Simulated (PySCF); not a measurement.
## CHF2I: NMR shielding calculation

CHF2I (Difluoroiodomethane), SMILES FC(F)I, computed with PBE0/pcJ-1 I:dyall-v2z GIAO NMR shielding, non-relativistic, Gaussian nuclei, gas phase (PySCF 2.14.0).

The geometry comes from this level: PBE0-D3(BJ)/def2-SVP. Figures and captions count atoms from 1; the log counts them from 0 in places.

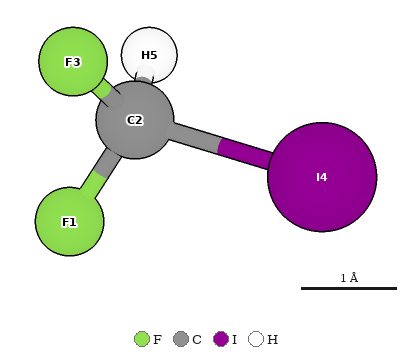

*The structure (ball-and-stick view, seen at a tilt; atoms are numbered from 1 in the order of the input).*

Bond lengths as drawn: C–F 1.33 Å, C–H 1.10 Å and C–I 2.17 Å.

## Summary

| quantity | value |
| --- | --- |
| outcome | converged |
| total energy | −7158.298643 hartree |
| HOMO | −7.95 eV |
| LUMO | −1.45 eV |
| dipole moment | 1.39 D |
| isotropic shielding, F | 244.3 to 244.4 ppm |
| isotropic shielding, C | 52.5 ppm |
| isotropic shielding, I | 3193.5 ppm |
| isotropic shielding, H | 23.6 ppm |
| hardware | 1 CPU thread, shared host |
| wall time | 33 s |
| peak memory | 0.95 GiB |

## The input
```
{"job": {"kind": "hnmr", "xc": "PBE0", "basis": {"default": "pcJ-1", "I": "dyall-v2z"}, "rel": "nr"}, "charge": 0, "multiplicity": 1}
F      0.888953     1.058510     0.010634
C      0.157758    -0.039723    -0.122937
F      0.786343    -1.054183     0.454542
I     -1.781116     0.252044     0.817226
H     -0.027803    -0.254013    -1.186592
```

The first line tells a small driver script what to run in PySCF; the rest is the geometry in Å.

Command:
```bash
OMP_NUM_THREADS=1 python <driver script> task.json out
```

## Output
```
non-relativistic SCF
coarse grid: 26280 points
cycle   1  E = -7157.9993111292  dE = -2.446e+02  |g| = 8.533e+00  |ddm| = 3.020e+00
cycle   2  E = -7158.0184860336  dE = -1.917e-02  |g| = 2.493e+00  |ddm| = 1.272e+00
cycle   3  E = -7158.0923509388  dE = -7.386e-02  |g| = 1.293e+00  |ddm| = 1.338e+00
cycle   4  E = -7158.2764554141  dE = -1.841e-01  |g| = 3.810e-01  |ddm| = 7.784e-01
cycle   5  E = -7158.2981860779  dE = -2.173e-02  |g| = 5.770e-02  |ddm| = 2.206e-01
cycle   6  E = -7158.2984845686  dE = -2.985e-04  |g| = 1.515e-02  |ddm| = 5.901e-02
cycle   7  E = -7158.2985327085  dE = -4.814e-05  |g| = 4.751e-03  |ddm| = 2.007e-02
cycle   8  E = -7158.2985374933  dE = -4.785e-06  |g| = 4.623e-04  |ddm| = 4.506e-03
final grid: 53832 points
cycle   9  E = -7158.2986425845  dE = -4.667e-08  |g| = 5.767e-04  |ddm| = 1.211e-03
cycle  10  E = -7158.2986425829  dE =  1.628e-09  |g| = 5.484e-04  |ddm| = 9.090e-04
cycle  11  E = -7158.2986426181  dE = -3.526e-08  |g| = 9.852e-05  |ddm| = 4.668e-04
cycle  12  E = -7158.2986426191  dE = -1.001e-09  |g| = 4.081e-05  |ddm| = 8.539e-05
converged SCF energy = -7158.2986426191
check of the scalar solution
cycle   1  E = -7158.2986426192  dE = -7.158e+03  |FDS-SDF| = 4.081e-05
cycle   2  E = -7158.2986426192  dE = -1.637e-11  |FDS-SDF| = 4.204e-05
converged, E = -7158.2986426192

Field gradients (au) and densities at the nuclei (bohr^-3)
atom        Vxx        Vyy        Vzz        centre      nuclear mean
  0 F     -1.3461    -1.5488     2.8948        444.877        444.851
  1 C      0.1043     0.3019    -0.4062        125.277        125.275
  2 F     -1.3456    -1.5483     2.8938        444.876        444.850
  3 I     -5.0562    -5.1113    10.1675     104143.785     103767.528
  4 H     -0.1231    -0.1332     0.2563          0.479          0.479

Core orbital energies (eV)
atom   shell        mean    spread
  3 I  1s       -31742.048   0.000
  3 I  2s        -4806.538   0.000
  3 I  3s         -977.994   0.000
  3 I  4s         -174.364   0.000
  3 I  5s          -18.398   0.000
  3 I  2p        -4514.296   0.054
  3 I  3p         -854.658   0.154
  3 I  4p         -130.622   0.393
  3 I  3d         -626.136   0.145
  3 I  4d          -55.732   0.466

Shielding tensors (ppm)
atom      isotropic    diamagn.    paramagn.     s11        s22        s33       span
  0 F       244.32      472.31     -227.99     134.75     279.08     319.11     184.36
  1 C        52.55      238.37     -185.82      11.59      71.19      74.87      63.28
  2 F       244.41      472.27     -227.87     134.90     279.00     319.32     184.42
  3 I      3193.47     5503.22    -2309.75    1849.06    2384.67    5346.70    3497.64
  4 H        23.62       26.30       -2.68      19.10      21.01      30.74      11.64
```

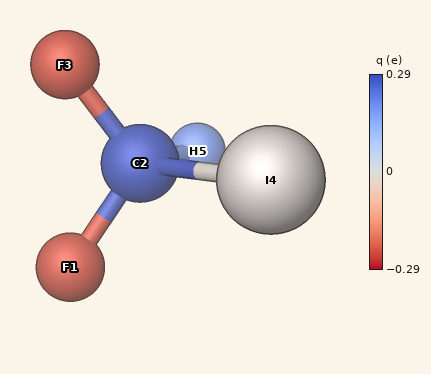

*Mulliken charges, as the colour of each atom (ball-and-stick view, seen at a tilt; atoms are numbered from 1 in the order of the input).*

By element: F −0.23, C +0.28, I −0.01 and H +0.20 e.

Hardware used: one thread of Arm Neoverse V1. The machine was shared with other jobs.
